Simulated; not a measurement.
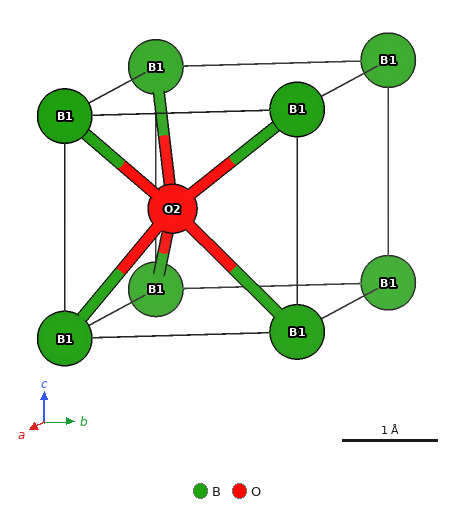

*The structure (ball-and-stick view of the cell of the calculation, seen slightly off an axis; atoms are numbered from 1 in the order of the input).*

Near neighbours in the crystal (not all of them lie inside the picture): B has 6 O at 1.86 Å; O has 6 B at 1.86 Å.

**BO: single-point calculation**

- system: BO (P-6m2, 2 atoms in the cell)
- method: DFT PBE, scalar-relativistic, plane waves, PAW, spin-polarised

The structure was made by swapping elements on the sites of another compound; it need not be a known phase. It belongs to a series of runs on one base structure; here: tungsten carbide type (P-6m2, No. 187). Figures and captions count atoms from 1; the log counts them from 0 in places.

## Input file
```yaml
crystal:
  lattice:
    - [2.4658365925, 0.0, 0.0]
    - [-1.2329182962, 2.1354771307, 0.0]
    - [0.0, 0.0, 2.4050502556]
  atoms:
    - { symbol: B, position: [0.0, 0.0, 0.0] }
    - { symbol: O, position: [0.6666666667, 0.3333333333, 0.5], spin: 1.0 }
basis:
  ecutwfc: 420
kpoints:
  mp_grid: { grid: [12, 12, 8] }
hamiltonian:
  xc: pbe
scf:
  occupations: { method: gaussian, width: 0.1 }
  lower_state_search: "off"
output:
  forces: true
  stress: true
  eigenvalues: true
  populations: true
magnetization:
  spin_polarized: true
```

Machine: 1 thread of Intel Xeon @ 2.50GHz (Skylake/Cascade Lake), 192 GiB of memory available, shared host.

Command:
```bash
dft run input.yaml --threads 1 --pin off --max-ram 2560MiB --backend cpu --events-out ev --progress --plain --runs-dir out
```

## What the program printed
```
Engine: dft, x86_64-unknown-linux-gnu
Pseudopotentials: kind: paw
Pseudopotential: B, paw, valence charge 3, recommended cutoff 420 eV (normal), B.paw
Pseudopotential: O, paw, valence charge 6, recommended cutoff 420 eV (normal), O.paw
Functional definition: PBE
  parameter kappa = 0.804
  parameter beta = 0.06672455060314922
  exchange = pbe_x(kappa = kappa, mu = beta*pi^2/3)
  correlation = pbe_c(beta = beta)
Crystal: 2 atoms, lattice volume = 12.664 Å³
Basis set: ecut = 420 eV, 231 PW (Γ), exchange–correlation on 36×36×36 points (8 copies of the dense FFT grid, shifted against one another)
Bands: 9, of which v1, the nominal top of the filled ones, is band 5 counted from 1 (4 counted from 0)
Symmetry: 12 space group operations
Space group: P-6m2 (ITA 187), of the structure as read, at distance tolerance 2.3e-5 Å
Magnetic group: BNS 187.209 (UNI 1439), of the structure as read, at distance tolerance 2.3e-5 Å
k-points: 95 of 1152 (time reversal used)
Non-local potential: B, projectors of the file, l = 0: 2, l = 1: 2, l = 2: 1
Non-local potential: O, projectors of the file, l = 0: 2, l = 1: 2, l = 2: 1
PAW form: soft (Blöchl's): semilocal exchange-correlation on the pseudo side does not see the compensation charge
PAW one-centre angular grid: B, 110 points (default); XC on 64 Gauss nodes
PAW one-centre angular grid: O, 110 points (default); XC on 64 Gauss nodes
Initial density: superposition of atomic densities (chi_scale 0.1, normalization cell, long waves kept (reshape's long-wave potential 0.00 eV rms))
Starting moments: Σ|m| = 1 μB on 1 of 2 sites
Initial wavefunctions: pseudopotential atomic-orbital guess
Functional: x = pbe(κ = 0.804, μ = 0.2195149727645171), c = pbe(β = 0.06672455060314922)
iter 1 solved again at ethr=1.63e-3 eV; its pass at ethr=3.10e-3 eV (dr2=1.46e-1 eV) is discarded
SCF iter   1: F=—  HF=-718.843110 eV  |F-HF|=—  |Δ(HF+E_count)|=         —  Δρ=8.46e-2 (↑6.03e-2 ↓8.46e-2)  dr2=1.45e-1  dr2_m=5.76e-1  M=0.146 μB ∫|m|=0.182 μB  β_m=0.30  ethr=1.63e-3  ⟨swp⟩=1.0  Hψ=13400  notcnv=0
preconditioner: auto → none  [metal: Δε(μ)=0.057 eV  Ē_g=18.325 eV  σ=0.100 eV  W_gap=0.31  n_scr=0 (ndim 8)  ℏωp=31.3 eV  f_vac=0.000  D(μ)=0.61/eV (n_scr^D=8)]
SCF iter   2: F=—  HF=-718.959440 eV  |F-HF|=—  |Δ(HF+E_count)|=   1.16e-1  Δρ=5.51e-2 (↑5.42e-2 ↓5.51e-2)  dr2=2.69e-2  dr2_m=3.31e-1  M=0.117 μB ∫|m|=0.145 μB  β_m=0.30  ethr=1.62e-3  ⟨swp⟩=2.5  Hψ=2751  notcnv=0
SCF iter   3: F=—  HF=-719.037487 eV  |F-HF|=—  |Δ(HF+E_count)|=   7.80e-2  Δρ=4.14e-2 (↑4.14e-2 ↓4.10e-2)  dr2=9.56e-3  dr2_m=1.91e-1  M=0.096 μB ∫|m|=0.117 μB  β_m=0.30  ethr=2.99e-4  ⟨swp⟩=1.0  Hψ=2150  notcnv=0
SCF iter   4: F=—  HF=-719.082449 eV  |F-HF|=—  |Δ(HF+E_count)|=   4.50e-2  Δρ=3.13e-2 (↑3.13e-2 ↓3.04e-2)  dr2=1.38e-4  dr2_m=1.11e-1  M=0.079 μB ∫|m|=0.094 μB  β_m=0.30  ethr=1.06e-4  ⟨swp⟩=2.7  Hψ=2588  notcnv=0
SCF iter   5: F=—  HF=-719.104080 eV  |F-HF|=—  |Δ(HF+E_count)|=   2.16e-2  Δρ=2.37e-2 (↑2.37e-2 ↓2.36e-2)  dr2=2.36e-5  dr2_m=6.48e-2  M=0.064 μB ∫|m|=0.076 μB  β_m=0.30  ethr=1.54e-6  ⟨swp⟩=2.0  Hψ=2701  notcnv=0
SCF iter   6: F=—  HF=-719.116481 eV  |F-HF|=—  |Δ(HF+E_count)|=   1.24e-2  Δρ=1.82e-2 (↑1.82e-2 ↓1.81e-2)  dr2=3.75e-7  dr2_m=3.83e-2  M=0.053 μB ∫|m|=0.062 μB  β_m=0.30  ethr=2.62e-7  ⟨swp⟩=2.0  Hψ=2667  notcnv=0
SCF iter   7: F=—  HF=-719.123646 eV  |F-HF|=—  |Δ(HF+E_count)|=   7.17e-3  Δρ=1.41e-2 (↑1.41e-2 ↓1.39e-2)  dr2=2.30e-6  dr2_m=2.27e-2  M=0.043 μB ∫|m|=0.051 μB  β_m=0.30  ethr=4.17e-9  ⟨swp⟩=3.0  Hψ=3461  notcnv=0
Mixer restart at iter 7: flushing history
spin-set hold released at iteration 7 (site moments contracting): the magnetisation degrees of freedom join the quasi-Newton model from the next iteration; the mixer history was flushed
SCF iter   8: F=—  HF=-719.127825 eV  |F-HF|=—  |Δ(HF+E_count)|=   4.18e-3  Δρ=1.09e-2 (↑1.09e-2 ↓1.08e-2)  dr2=1.77e-6  dr2_m=1.36e-2  M=0.036 μB ∫|m|=0.042 μB  β_m=0.63  ethr=4.17e-9  ⟨swp⟩=3.0  Hψ=3374  notcnv=0
SCF iter   9: F=—  HF=-719.133948 eV  |F-HF|=—  |Δ(HF+E_count)|=   6.12e-3  Δρ=7.36e-4 (↑6.32e-4 ↓7.36e-4)  dr2=1.75e-6  dr2_m=5.41e-5  M=0.008 μB ∫|m|=0.009 μB  β_m=0.82  ethr=4.17e-9  ⟨swp⟩=3.5  Hψ=3748  notcnv=0
SCF iter  10: F=—  HF=-719.134010 eV  |F-HF|=—  |Δ(HF+E_count)|=   6.17e-5  Δρ=2.69e-4 (↑2.69e-4 ↓2.06e-4)  dr2=6.01e-6  dr2_m=4.90e-6  M=0.005 μB ∫|m|=0.005 μB  β_m=0.91  ethr=4.17e-9  ⟨swp⟩=3.2  Hψ=3432  notcnv=0
SCF iter  11: F=—  HF=-719.134026 eV  |F-HF|=—  |Δ(HF+E_count)|=   1.68e-5  Δρ=2.83e-4 (↑2.71e-4 ↓2.83e-4)  dr2=2.61e-5  dr2_m=1.23e-6  M=0.003 μB ∫|m|=0.003 μB  β_m=0.91  ethr=4.17e-9  ⟨swp⟩=2.8  Hψ=2945  notcnv=0
SCF iter  12: F=—  HF=-719.134022 eV  |F-HF|=—  |Δ(HF+E_count)|=   4.02e-6  Δρ=7.03e-5 (↑6.28e-5 ↓7.03e-5)  dr2=8.87e-8  dr2_m=4.90e-7  M=0.002 μB ∫|m|=0.002 μB  β_m=0.96  ethr=1.11e-9  ⟨swp⟩=4.0  Hψ=9036  notcnv=0
iter 13 did not close the SCF: its close was put off for a magnetic moment that had not settled (scf_convergence_deferred on its scf_iter line)
SCF iter  13: F=-719.134024 eV  HF=-719.134024 eV  |F-HF|=7.63e-9  |Δ(HF+E_count)|=   1.79e-6  Δρ=6.82e-6 (↑6.82e-6 ↓6.26e-6)  dr2=3.00e-10  dr2_m=4.91e-9  M=0.000 μB ∫|m|=0.000 μB  β_m=0.98  ethr=9.85e-10  ⟨swp⟩=5.1  Hψ=8272  notcnv=0
iter 14 did not close the SCF: its close was put off for a magnetic moment that had not settled (scf_convergence_deferred on its scf_iter line)
SCF iter  14: F=-719.134024 eV  HF=-719.134024 eV  |F-HF|=2.82e-10  |Δ(HF+E_count)|=   1.40e-8  Δρ=1.07e-6 (↑1.07e-6 ↓1.07e-6)  dr2=1.73e-11  dr2_m=1.29e-10  M=-0.000 μB ∫|m|=0.000 μB  β_m=0.99  ethr=3.34e-12  ⟨swp⟩=1.0  Hψ=5253  notcnv=0
SCF iter  15: F=-719.134024 eV  HF=-719.134024 eV  |F-HF|=6.82e-13  |Δ(HF+E_count)|=  4.42e-10  Δρ=1.33e-7 (↑1.03e-7 ↓1.33e-7)  dr2=2.20e-12  dr2_m=9.22e-13  M=-0.000 μB ∫|m|=0.000 μB  ethr=1.00e-12  ⟨swp⟩=1.0  Hψ=5003  notcnv=0
WARN: the starting moments were not kept: the SCF closed with an absolute magnetisation of 1.6e-6 μB, where they sum to 1 μB in size (1 site). That is at most 0.1 of that sum. Measured as dr2_m measures the in/out step, that magnetisation stands 1.0e-12 eV from none, at or under the dr2_threshold of 1.0e-7 eV: it is no larger than a step whose dr2_m would equal this threshold. The system may hold no moment; this SCF shows only that its start led to no more than that. To try another start: raise the starting moments (crystal.atoms[].spin, magnetization.per_species, magnetization.initial_magnetization, or on a non-collinear deck that types none of these the spinor_matrix: blocks that start its atoms; where the total moment is fixed, keep their sum and leave initial_magnetization as it is; typed ones take the place of any that the run laid by itself, positive ones on a crystal's lanthanoids without a Hubbard term where scf.initial_density.shell_occupations: [] is typed) or, if the notice of its spin-set hold's release reads "site moments contracting" or "site moments show no strong build", lengthen the hold (scf.mixing.spin_hold: { on: { confirm: 4 } }). Each may lead to a state that holds a moment. A second SCF, from the converged charge density, with the starting moments and any scf.initial_density.shell_occupations laid on it anew, would have followed, and was not run: the deck does not ask for one (magnetization.retry_lost_moments is false, the default). To let it run, set magnetization.retry_lost_moments: true and run the deck again, where that key's refused combinations let it; where memory then withholds it, that run's warning says so.
SCF 1 converged in 15 iterations: F = -719.134024 eV  dr2 = 2.20e-12
  greatest PAW one-centre occupation: 0.877 electrons in one spin orbital (limit 2), on the O atom at site 1 (counted from 0), in its partial waves of l = 0
```

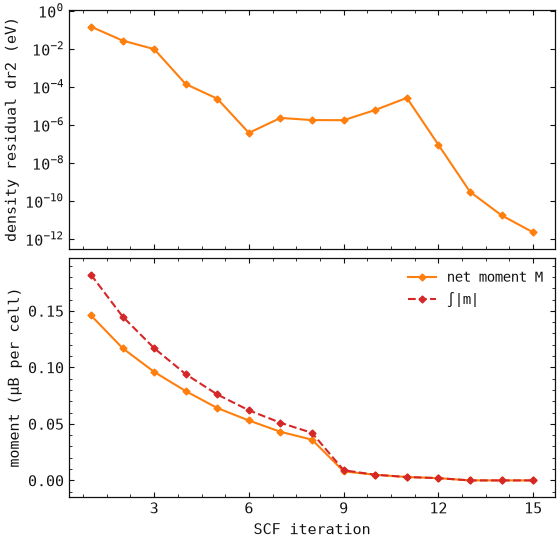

*Convergence of the self-consistent field: density residual dr2 and magnetic moment against the SCF iteration.*

The residual falls unevenly and jumps up by a factor of two or more 3 times on the way down. The net moment goes from 0.1 to 0.0 μB per cell, and ∫|m| falls to zero.

```
SCF converged after 15 iterations
Magnetization: -0.0000 μB (4.5000 up, 4.5000 down)
Absolute magnetization: 0.0000 μB (∫|ρ↑−ρ↓|, with the PAW one-centre terms)
Spin contamination: 0.0000 ħ² per cell (⟨S²⟩ above its minimum at these occupations)
Per-site moments (μB) at R_I (Å): [(-6.159952358291543e-7, 0.7687178554683826), (-3.4831160931485044e-7, 0.7687178554683826)]
Free energy (F): -719.134024 eV
Harris-Foulkes:  -719.134024 eV  (|F-HF|=6.82e-13)
Internal energy: -719.130279 eV  (E = F + TS)
E sigma→0 (E₀):  -719.132152 eV
Entropy (-TS):   -0.003745 eV (-1.873 meV/atom)
Fermi energy:    13.820245 eV
--- Per-component energies (eV) ---
  E_band       = 22.146929
  E_kinetic    = 219.076938
  E_local      = -275.241091  (includes V_loc(G=0)·N_el)
  E_nonlocal   = 60.911090
  E_hartree    = 92.930884
  E_xc         = -104.918916
  E_vxc        = -131.243723  (∫ρ·V_xc dr)
  E_paw        = -235.540066  (= ΣΔE_a)
  E_vpaw       = -37.220352  (= ΣTr[D̂ρ^β])
  E_aug_tail   = 0.002293  (compensation charges beyond the density's cutoff)
  E_ewald      = -476.351410
  E_smearing   = -0.003745  (= −TS)
  E_closure    = 0.000000  (closes the sum)
  Σ components = -719.134024   (vs F -719.134024, Δ=0.00e0)
--- Forces (eV/Å), atoms counted from 1 ---
  atom   1  B     -0.00000000    -0.00000000    -0.00000000
  atom   2  O      0.00000000     0.00000000     0.00000000
  max |Σ_I F_I| component: 3.33e-16 eV/Å
--- Stress (GPa, compression-positive) ---
        6.612245       0.000000       0.000000
        0.000000       6.612245       0.000000
        0.000000       0.000000      28.987112
  P = ⅓ Tr σ = 14.0705 GPa (140.705 kbar)
--- Band table (eV; the first three rows and the last of 190) ---
  k-point 0 ↑: bands = ["-12.0896", "6.4227", "8.3812", "8.3812", "10.6632", "19.6313", "19.6313", "22.8171", "25.3169"]
  k-point 1 ↑: bands = ["-11.8546", "4.6435", "8.5175", "8.5175", "12.0176", "19.7096", "19.7096", "21.6185", "27.4658"]
  k-point 2 ↑: bands = ["-11.2082", "1.8058", "8.8690", "8.8690", "13.8665", "19.8674", "19.8674", "20.0587", "31.5788"]
  k-point 94 ↓: bands = ["-7.0032", "2.4761", "2.9918", "5.5239", "10.7014", "11.6968", "20.3704", "21.9051", "30.4693"]
--- Löwdin populations: 2 sites ---
  site symbol       q [e]    m [muB]
     0      B      2.6857    -0.0000
     1      O      6.2687    -0.0000
  spilling = 0.005062 (of n_electrons = 9.000000)
```

## File populations.tsv
```
# site	symbol	l	j	q_up	q_dn
# orbitals = lowdin
# n_electrons = 9.000000
# spilling = 0.005062
0	B	0_2S	-	0.490103	0.490103
0	B	1_2P	-	0.852761	0.852762
1	O	0_2S	-	0.853497	0.853497
1	O	1_2P	-	2.280858	2.280858
```

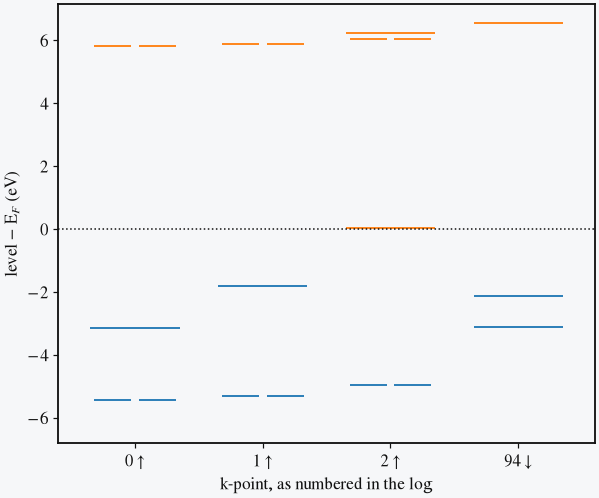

*Kohn–Sham levels near the Fermi level (dotted) at the few k-points that the log prints; levels within 0.02 eV of each other stand side by side.*

The system is metallic on the full mesh.

## Results in brief

| quantity | value |
| --- | --- |
| outcome | converged |
| space group (tolerance 0.01 Å) | P-6m2 (187) |
| electrons treated | 9 |
| free energy | −719.1340 eV |
| Fermi energy | 13.820 eV |
| gap on the k-point mesh | none (metallic) |
| net moment of the cell | 0.00 μB |
| integrated absolute moment | 0.00 μB |
| pressure | 14.07 GPa |
| largest force (length of the vector) | under 0.001 eV/Å |
| wall time | 7.4 s |
| peak memory | 0.32 GiB |

The program warns: some starting moments were not kept.
